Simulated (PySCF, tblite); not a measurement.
# C4H2: protonation, NMR shifts, part 2 of 2

tblite 0.8.0 and PySCF 2.14.0. Atoms count from 0. The steps go on from the part before.

## 11. Single point (C₄H₃+): wB97X-D3(BJ)/def2-TZVP

Geometry: PBE0-D3(BJ)/def2-SVP.

The job: settings as JSON, then the geometry in Å.

```
{"job": {"kind": "sp", "xc": "wB97X", "basis": "def2-TZVP", "d3": "d3bj", "grid": 2}, "charge": 1, "multiplicity": 1}
C      1.867774     0.418415     0.397757
C      0.612408     0.164907     0.282277
C     -0.681606    -0.095923     0.163043
C     -1.883850    -0.338084     0.052462
H      2.562317     0.229468    -0.439076
H     -2.943770    -0.552277    -0.044782
H      2.277872     0.830335     1.336105
```

Standard output:

```text
coarse grid: 6208 points
cycle   1  E = -153.8554438641  dE =  9.480e-01  |g| = 3.519e-01  |ddm| = 3.377e+00
cycle   2  E = -153.8851464456  dE = -2.970e-02  |g| = 2.498e-01  |ddm| = 5.723e-01
cycle   3  E = -153.8982164540  dE = -1.307e-02  |g| = 7.576e-02  |ddm| = 2.268e-01
cycle   4  E = -153.8996255658  dE = -1.409e-03  |g| = 3.689e-02  |ddm| = 9.461e-02
cycle   5  E = -153.9000115307  dE = -3.860e-04  |g| = 1.254e-02  |ddm| = 4.185e-02
cycle   6  E = -153.9000831380  dE = -7.161e-05  |g| = 4.600e-03  |ddm| = 1.722e-02
cycle   7  E = -153.9001107832  dE = -2.765e-05  |g| = 2.456e-03  |ddm| = 8.958e-03
cycle   8  E = -153.9001178455  dE = -7.062e-06  |g| = 1.105e-03  |ddm| = 4.638e-03
final grid: 60952 points
cycle   9  E = -153.8891781594  dE = -2.050e-05  |g| = 1.698e-03  |ddm| = 8.069e-02
cycle  10  E = -153.8891788728  dE = -7.134e-07  |g| = 1.125e-03  |ddm| = 3.545e-03
cycle  11  E = -153.8891792370  dE = -3.642e-07  |g| = 3.239e-04  |ddm| = 9.405e-04
cycle  12  E = -153.8891793347  dE = -9.778e-08  |g| = 1.530e-04  |ddm| = 4.976e-04
cycle  13  E = -153.8891793663  dE = -3.157e-08  |g| = 1.002e-04  |ddm| = 2.915e-04
cycle  14  E = -153.8891793780  dE = -1.167e-08  |g| = 4.546e-05  |ddm| = 2.001e-04
cycle  15  E = -153.8891793795  dE = -1.502e-09  |g| = 1.635e-05  |ddm| = 8.653e-05
converged SCF energy = -153.8891793795
```

It took 3.3 s on 1 thread of Intel Xeon Platinum 8488C, shared host; peak memory 0.56 GiB.

## 12. Single point (C4H2): wB97X-D3(BJ)/def2-TZVP in cyclohexane

Geometry: PBE0-D3(BJ)/def2-SVP.

The job: settings as JSON, then the geometry in Å.

```
{"job": {"kind": "sp", "xc": "wB97X", "basis": "def2-TZVP", "d3": "d3bj", "grid": 2, "solvent": "cyclohexane"}, "charge": 0, "multiplicity": 1}
C      1.877446     0.308355     0.068976
C      0.677740     0.112776     0.102978
C     -0.676284    -0.108920     0.141274
C     -1.875644    -0.306691     0.174866
H      2.937882     0.480226     0.039011
H     -2.935519    -0.482108     0.204139
```

Standard output:

```text
final grid: 55576 points
cycle   1  E = -153.5991223344  dE = -1.027e-04  |g| = 1.146e-02  |ddm| = 7.358e-02
cycle   2  E = -153.5991046291  dE =  1.771e-05  |g| = 1.500e-02  |ddm| = 2.508e-02
cycle   3  E = -153.5991567119  dE = -5.208e-05  |g| = 9.296e-04  |ddm| = 8.335e-03
cycle   4  E = -153.5991570287  dE = -3.167e-07  |g| = 2.836e-04  |ddm| = 2.544e-03
cycle   5  E = -153.5991570652  dE = -3.648e-08  |g| = 2.249e-05  |ddm| = 1.249e-03
cycle   6  E = -153.5991570654  dE = -2.549e-10  |g| = 3.022e-06  |ddm| = 2.571e-04
converged SCF energy = -153.5991570654
```

It took 2.1 s on 1 thread of Intel Xeon Platinum 8488C, shared host; peak memory 0.54 GiB.

## 13. Single point (C4H3+): wB97X-D3(BJ)/def2-TZVP in cyclohexane

Geometry: PBE0-D3(BJ)/def2-SVP.

The job: settings as JSON, then the geometry in Å.

```
{"job": {"kind": "sp", "xc": "wB97X", "basis": "def2-TZVP", "d3": "d3bj", "grid": 2, "solvent": "cyclohexane"}, "charge": 1, "multiplicity": 1}
C      1.867774     0.418415     0.397757
C      0.612408     0.164907     0.282277
C     -0.681606    -0.095923     0.163043
C     -1.883850    -0.338084     0.052462
H      2.562317     0.229468    -0.439076
H     -2.943770    -0.552277    -0.044782
H      2.277872     0.830335     1.336105
```

Standard output:

```text
final grid: 60952 points
cycle   1  E = -153.9375212518  dE = -3.745e-05  |g| = 4.675e-03  |ddm| = 9.826e-02
cycle   2  E = -153.9375223014  dE = -1.050e-06  |g| = 4.616e-03  |ddm| = 1.946e-02
cycle   3  E = -153.9375280510  dE = -5.750e-06  |g| = 8.783e-04  |ddm| = 3.620e-03
cycle   4  E = -153.9375282837  dE = -2.328e-07  |g| = 4.329e-04  |ddm| = 2.150e-03
cycle   5  E = -153.9375283594  dE = -7.570e-08  |g| = 9.333e-05  |ddm| = 1.000e-03
cycle   6  E = -153.9375283684  dE = -9.022e-09  |g| = 4.487e-05  |ddm| = 1.781e-04
converged SCF energy = -153.9375283684
```

Wall time 2.4 s (1 thread of Intel Xeon Platinum 8488C, shared host); peak memory 0.58 GiB.

## 14. Protonation: wB97X-D3(BJ)/def2-TZVP

This step combines the energies above: geometries from PBE0-D3(BJ)/def2-SVP, zero-point and thermal terms from PBE0-D3(BJ)/def2-SVP.

The job: settings as JSON, then the geometry in Å.

```
{"job": {"kind": "pa", "geom": {"xc": "PBE0", "basis": "def2-SVP", "d3": "d3bj", "grid": 1}, "hess": 1, "level": {"xc": "wB97X", "basis": "def2-TZVP", "d3": "d3bj", "solvents": ["cyclohexane"]}}, "charge": 0, "multiplicity": 1}
C      1.877446     0.308355     0.068976
C      0.677740     0.112776     0.102978
C     -0.676284    -0.108920     0.141274
C     -1.875644    -0.306691     0.174866
H      2.937882     0.480226     0.039011
H     -2.935519    -0.482108     0.204139
```

Output (the driver's rows laid out field by field):

```text
protonation site by site, wB97X-D3(BJ)/def2-TZVP // PBE0-D3(BJ)/def2-SVP

row 1
  formula                 C4H3
  charge                  1
  multiplicity            1
  smiles                  C#C[C+]=C
  kept                    yes
  pieces                  1
  point_group             C2v
  atom                    0
  element                 C
  electronic              767.91
  enthalpy                749.63
  free_energy             724.65
  solution                cyclohexane 845.13
  share_gas               1.0
  share_solution          cyclohexane 1.0
```

Wall time 78 s (1 thread of Intel Xeon Platinum 8488C, shared host); peak memory 0.58 GiB.

Energy given off on adding a proton (kJ/mol, gas phase, 298 K for the thermal columns):

| site | product | electronic | enthalpy | free energy |
| --- | --- | --- | --- | --- |
| C0 | C#C[C+]=C | 767.9 | 749.6 | 724.6 |

Free energies in a continuum (kJ/mol, same sign; the bare proton is left unsolvated, so these are no solution acidities or basicities): cyclohexane: C0 845.1.

## 15. NMR shifts: GIAO PBE0/pcSseg-1

The job: settings as JSON, then the geometry in Å.

```
{"job": {"kind": "nmr", "xc": "PBE0", "basis": "pcSseg-1", "pop": false}, "charge": 0, "multiplicity": 1}
C      1.877446     0.308355     0.068976
C      0.677740     0.112776     0.102978
C     -0.676284    -0.108920     0.141274
C     -1.875644    -0.306691     0.174866
H      2.937882     0.480226     0.039011
H     -2.935519    -0.482108     0.204139
```

With the program's defaults for keys left out, this is: GIAO PBE0/pcSseg-1 NMR shielding, non-relativistic, gas phase.

Standard output:

```text
coarse grid: 5584 points
cycle   1  E = -153.2209086749  dE =  5.314e-01  |g| = 2.992e-01  |ddm| = 2.520e+00
cycle   2  E = -153.2314654171  dE = -1.056e-02  |g| = 2.137e-01  |ddm| = 6.388e-01
cycle   3  E = -153.2421117425  dE = -1.065e-02  |g| = 9.091e-02  |ddm| = 2.500e-01
cycle   4  E = -153.2439785181  dE = -1.867e-03  |g| = 2.683e-02  |ddm| = 6.792e-02
cycle   5  E = -153.2441513726  dE = -1.729e-04  |g| = 1.863e-03  |ddm| = 2.067e-02
cycle   6  E = -153.2441521747  dE = -8.021e-07  |g| = 5.711e-05  |ddm| = 2.277e-03
final grid: 55576 points
cycle   7  E = -153.2711121582  dE = -1.374e-05  |g| = 3.031e-03  |ddm| = 7.994e-02
cycle   8  E = -153.2711131778  dE = -1.020e-06  |g| = 2.385e-03  |ddm| = 6.432e-03
cycle   9  E = -153.2711145752  dE = -1.397e-06  |g| = 9.841e-04  |ddm| = 2.598e-03
cycle  10  E = -153.2711148058  dE = -2.306e-07  |g| = 1.531e-04  |ddm| = 6.817e-04
cycle  11  E = -153.2711148114  dE = -5.585e-09  |g| = 8.270e-06  |ddm| = 9.815e-05
cycle  12  E = -153.2711148114  dE = -1.438e-11  |g| = 5.472e-07  |ddm| = 7.979e-06
converged SCF energy = -153.2711148114

GIAO shielding tensors (ppm)
atom      isotropic    diamagn.    paramagn.     s11        s22        s33       span
  0 C      115.407     262.141    -146.734     32.905     32.906    280.410    247.504
  1 C      111.773     245.877    -134.103     24.129     24.129    287.062    262.933
  2 C      111.773     245.877    -134.104     24.129     24.129    287.062    262.933
  3 C      115.407     262.142    -146.735     32.905     32.906    280.410    247.505
  4 H       29.733      32.131      -2.398     24.342     24.342     40.516     16.175
  5 H       29.733      32.131      -2.398     24.342     24.342     40.516     16.175
```

It took 2.1 s on 1 thread of Intel Xeon Platinum 8488C, shared host.

Shifts follow as δ = σ(reference) − σ, with reference shieldings (ppm) from runs at the same level and on the same kind of geometry: ¹H TMS 31.27, ¹³C TMS 184.4. The references are single molecules in the gas phase. Atoms listed in one row are averaged.

| atoms | environment | σ (ppm) | δ (ppm) | δ scaled to CDCl3 |
| --- | --- | --- | --- | --- |
| C1, C2 | alkyne carbon | 111.8 | 72.6 | 70.0 |
| C0, C3 | terminal alkyne carbon | 115.4 | 69.0 | 66.5 |
| H4, H5 | hydrogen on a terminal alkyne carbon | 29.73 | 1.53 | 1.67 |

The scaled column applies a straight-line fit of computed shieldings to shifts measured in CDCl3 (root-mean-square error 0.21 ppm for H, 2.0 ppm for C).

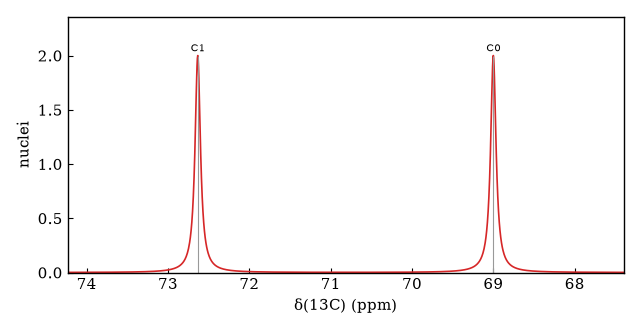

¹³C lines at the computed shifts, without couplings. Lines are broadened to a width of 0.08 ppm (Lorentzian).

## 16. NMR shifts (C4H3+): GIAO PBE0/pcSseg-1

The job: settings as JSON, then the geometry in Å.

```
{"job": {"kind": "nmr", "xc": "PBE0", "basis": "pcSseg-1", "pop": false}, "charge": 1, "multiplicity": 1}
C      1.867774     0.418415     0.397757
C      0.612408     0.164907     0.282277
C     -0.681606    -0.095923     0.163043
C     -1.883850    -0.338084     0.052462
H      2.562317     0.229468    -0.439076
H     -2.943770    -0.552277    -0.044782
H      2.277872     0.830335     1.336105
```

With the program's defaults for keys left out, this is: GIAO PBE0/pcSseg-1 NMR shielding, non-relativistic, gas phase.

Standard output:

```text
coarse grid: 6208 points
cycle   1  E = -153.5103577364  dE =  8.284e-01  |g| = 2.828e-01  |ddm| = 2.705e+00
cycle   2  E = -153.4902708908  dE =  2.009e-02  |g| = 4.198e-01  |ddm| = 6.396e-01
cycle   3  E = -153.5321874454  dE = -4.192e-02  |g| = 6.470e-02  |ddm| = 2.861e-01
cycle   4  E = -153.5326842084  dE = -4.968e-04  |g| = 5.035e-02  |ddm| = 7.427e-02
cycle   5  E = -153.5332527186  dE = -5.685e-04  |g| = 1.488e-02  |ddm| = 3.622e-02
cycle   6  E = -153.5333109384  dE = -5.822e-05  |g| = 6.848e-03  |ddm| = 1.502e-02
cycle   7  E = -153.5333256975  dE = -1.476e-05  |g| = 5.235e-04  |ddm| = 5.174e-03
cycle   8  E = -153.5333258507  dE = -1.532e-07  |g| = 1.370e-04  |ddm| = 8.342e-04
final grid: 60952 points
cycle   9  E = -153.5596948901  dE = -1.232e-05  |g| = 3.089e-03  |ddm| = 8.516e-02
cycle  10  E = -153.5596961302  dE = -1.240e-06  |g| = 2.306e-03  |ddm| = 5.037e-03
cycle  11  E = -153.5596974998  dE = -1.370e-06  |g| = 3.511e-04  |ddm| = 1.851e-03
cycle  12  E = -153.5596975261  dE = -2.627e-08  |g| = 1.825e-04  |ddm| = 3.770e-04
cycle  13  E = -153.5596975357  dE = -9.557e-09  |g| = 7.934e-05  |ddm| = 1.755e-04
cycle  14  E = -153.5596975373  dE = -1.645e-09  |g| = 1.742e-05  |ddm| = 5.625e-05
cycle  15  E = -153.5596975374  dE = -7.952e-11  |g| = 8.263e-06  |ddm| = 1.844e-05
converged SCF energy = -153.5596975374

GIAO shielding tensors (ppm)
atom      isotropic    diamagn.    paramagn.     s11        s22        s33       span
  0 C      120.126     267.516    -147.390    -18.320    147.955    230.744    249.063
  1 C     -129.432     255.163    -384.596   -244.539   -126.999    -16.759    227.779
  2 C      103.549     238.346    -134.797     18.041     24.013    268.592    250.551
  3 C      -90.171     259.627    -349.798   -223.412    -71.282     24.182    247.594
  4 H       22.994      26.584      -3.590     21.735     22.517     24.730      2.995
  5 H       17.232      29.966     -12.734      7.215     22.026     22.456     15.241
  6 H       22.995      25.579      -2.585     21.734     22.517     24.733      2.999
```

Run time: 2.6 s. Hardware: 1 thread of Intel Xeon Platinum 8488C, shared host.

Shifts follow as δ = σ(reference) − σ, with reference shieldings (ppm) from runs at the same level and on the same kind of geometry: ¹H TMS 31.27, ¹³C TMS 184.4. The references are single molecules in the gas phase. Atoms listed in one row are averaged.

| atoms | environment | σ (ppm) | δ (ppm) |
| --- | --- | --- | --- |
| C1 | carbon bonded to 2 C | -129.4 | 313.8 |
| C3 | carbon bonded to C, H | -90.2 | 274.6 |
| C2 | carbon bonded to 2 C | 103.5 | 80.9 |
| C0 | carbon bonded to C, 2 H | 120.1 | 64.3 |
| H5 | hydrogen on a carbon bonded to C | 17.23 | 14.03 |
| H4, H6 | hydrogen on a carbon bonded to C | 22.99 | 8.27 |

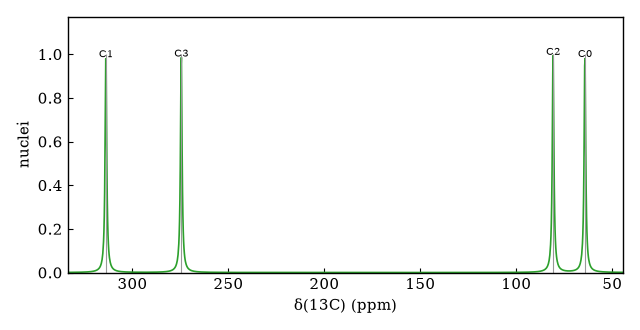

¹³C lines at the computed shifts, without couplings. Lines are broadened to a width of 1.00 ppm (Lorentzian).

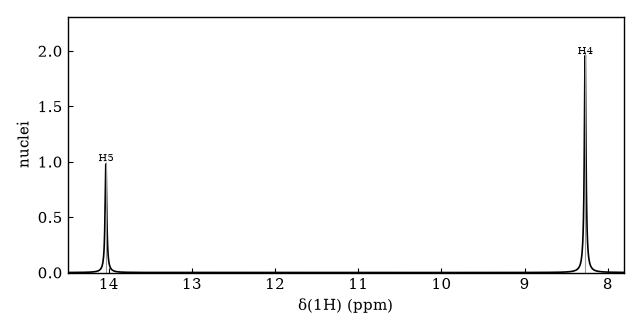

¹H lines at the computed shifts, without couplings. Lines are broadened to a width of 0.02 ppm (Lorentzian).

## 17. Spectra of the species

The job: settings as JSON, then the geometry in Å.

```
{"job": {"kind": "pa", "geom": {"xc": "PBE0", "basis": "def2-SVP", "d3": "d3bj", "grid": 1}, "hess": 1, "level": {"xc": "wB97X", "basis": "def2-TZVP", "d3": "d3bj", "solvents": ["cyclohexane"]}, "spectra": true}, "charge": 0, "multiplicity": 1}
C      1.877446     0.308355     0.068976
C      0.677740     0.112776     0.102978
C     -0.676284    -0.108920     0.141274
C     -1.875644    -0.306691     0.174866
H      2.937882     0.480226     0.039011
H     -2.935519    -0.482108     0.204139
```

Standard output:

```text
nmr C#CC#C +0: GIAO PBE0/pcSseg-1 NMR shielding, non-relativistic, gas phase
nmr C#C[C+]=C +1: GIAO PBE0/pcSseg-1 NMR shielding, non-relativistic, gas phase
```

Run time: 4.8 s. Hardware: 1 thread of Intel Xeon Platinum 8488C, shared host.

This step only lists the spectra that were run on the species above.

## 18. Results

The summary covers parts 1 to 2.

| quantity | value |
| --- | --- |
| strongest single infrared mode (GFN2-xTB) | 601 cm⁻¹, 37 km/mol |
| zero-point energy (GFN2-xTB) | 22.7 kcal/mol |
| point group | Dinfh |
| rotational constants (main isotopes) | 4.36, 4.36 GHz |
| proton affinity (−ΔH), C0 (wB97X-D3(BJ)/def2-TZVP) | 749.6 kJ/mol |
| ¹³C shifts against TMS (PBE0/pcSseg-1, means over atoms taken as alike) | 72.6, 69.0 ppm |
| ¹H shifts against TMS (PBE0/pcSseg-1, means over atoms taken as alike) | 1.53 ppm |

No mode is imaginary among the 13: a minimum at this level. Unscaled tight-binding wavenumbers are off by several per cent, some by more. Its intensities can rank the bands wrongly. The optimisation took 2 steps and gained 0.049 eV; among the close pairs (by a distance rule), C3–H5 changed most, from 1.048 to 1.075 Å (PBE0/def2-SVP). The proton affinity (−ΔH) at C0 is 749.6 kJ/mol at wB97X-D3(BJ)/def2-TZVP; zero-point and thermal terms move it by -18.3 kJ/mol from the electronic value. At PBE0/pcSseg-1: The largest span, 263 ppm, is at C1, C2, where the paramagnetic term is -134 ppm.
